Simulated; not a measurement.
# BiSbS4: what a guessed cell relaxes into

The task: take a trial cell of BiSbS4 to zero force and stress.

Method: DFT PBE, scalar-relativistic, plane waves, PAW.

1 further run of the same task is left out (it didn't finish).

**1. Starting point**

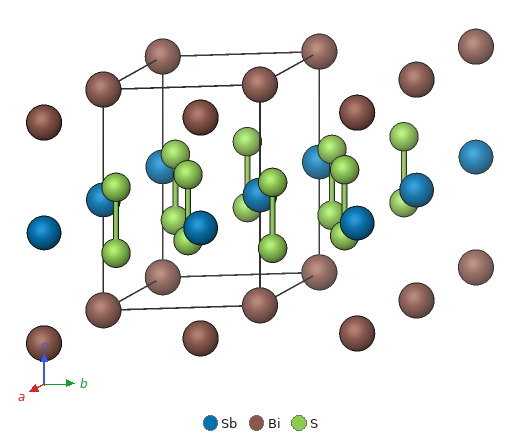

The starting structure, seen slightly off an axis (antimony blue, bismuth brown, sulfur green). 2×2×1 cells are drawn. Atoms on the faces are drawn again on the opposite ones.

Coordinates:

```
Sb Bi S
1.0
     5.29971    0.00000    0.00000
    -2.64986    4.58969    0.00000
     0.00000    0.00000    7.59587
Sb Bi S
1 1 4
Direct
  0.00000 0.00000 0.50000
  0.00000 0.00000 0.00000
  0.33333 0.66667 0.35083
  0.66667 0.33333 0.35083
  0.66667 0.33333 0.64917
  0.33333 0.66667 0.64917
```

A structure generator made this guess: random cell by space group and Wyckoff sites (P6/mmm, No. 191). The dimensions are guesses.

**2. Probe: one point on a coarse mesh**

Input file input.yaml:

```yaml
crystal:
  lattice:
    - [5.29971492, 0.0, 0.0]
    - [-2.64985746, 4.58968775, 0.0]
    - [0.0, 0.0, 7.59586611]
  atoms:
    - { symbol: Sb, position: [0.0, 0.0, 0.5] }
    - { symbol: Bi, position: [0.0, 0.0, 0.0] }
    - { symbol: S, position: [0.33333333, 0.66666667, 0.35083365] }
    - { symbol: S, position: [0.66666667, 0.33333333, 0.35083365] }
    - { symbol: S, position: [0.66666667, 0.33333333, 0.64916635] }
    - { symbol: S, position: [0.33333333, 0.66666667, 0.64916635] }
basis:
  ecutwfc: 420
kpoints:
  mp_grid: { grid: [6, 6, 2] }
hamiltonian:
  xc: pbe
scf:
  occupations: { method: gaussian, width: 0.1 }
  lower_state_search: "off"
output:
  forces: true
  stress: true
  eigenvalues: true
```

Command:

```sh
> dft run input.yaml --threads 1 --pin off --max-ram 2560MiB --backend cpu --events-out ev --progress --plain --runs-dir out
```

What it wrote, cut to the lines that bear on the results:

```text
Warning: RAYON_NUM_THREADS=1 ignored (pool sized by the plan → 1); use --threads N
[...]
Pseudopotentials: kind: paw
Pseudopotential: Sb, paw, valence charge 15, recommended cutoff 420 eV (normal), Sb.paw
Pseudopotential: Bi, paw, valence charge 15, recommended cutoff 420 eV (normal), Bi.paw
Pseudopotential: S, paw, valence charge 6, recommended cutoff 420 eV (normal), S.paw
Functional definition: PBE
[...]
Crystal: 6 atoms, lattice volume = 184.762 Å³
Basis set: ecut = 420 eV, 3631 PW (Γ), exchange–correlation on 72×72×108 points (8 copies of the dense FFT grid, shifted against one another)
Bands: 33, of which v1, the nominal top of the filled ones, is band 27 counted from 1 (26 counted from 0)
Symmetry: 24 space group operations
[...]
SCF converged after 9 iterations
Free energy (F): -22484.302553 eV
[...]
E sigma→0 (E₀):  -22484.278870 eV
Entropy (-TS):   -0.047367 eV (-7.894 meV/atom)
Fermi energy:    5.290908 eV
[...]
--- Forces (eV/Å), atoms counted from 1 ---
  atom   1  Sb     0.00000000     0.00000000     0.00000000
  atom   2  Bi     0.00000000    -0.00000000     0.00000000
  atom   3  S     -0.00000000    -0.00000000     1.82924549
  atom   4  S     -0.00000000     0.00000000     1.82924549
  atom   5  S      0.00000000     0.00000000    -1.82924549
  atom   6  S      0.00000000    -0.00000000    -1.82924549
[...]
--- Stress (GPa, compression-positive) ---
       -4.554975       0.000000       0.000000
        0.000000      -4.554975       0.000000
        0.000000       0.000000     -10.658187
  P = ⅓ Tr σ = -6.5894 GPa (-65.894 kbar)
--- Band table (eV; the first three rows and the last of 14) ---
[...]
```

Run time: 6.2 s. Hardware: 1 thread of Intel Xeon Platinum 8259CL at 2.50GHz (Skylake/Cascade Lake), shared host; peak memory 0.47 GiB.

From the probe: pressure -6.6 GPa, largest force 1.83 eV/Å, gap on this mesh none (metal). A guess like this is first relaxed loosely on the coarse mesh.

(Continued in part 2 of 4.)
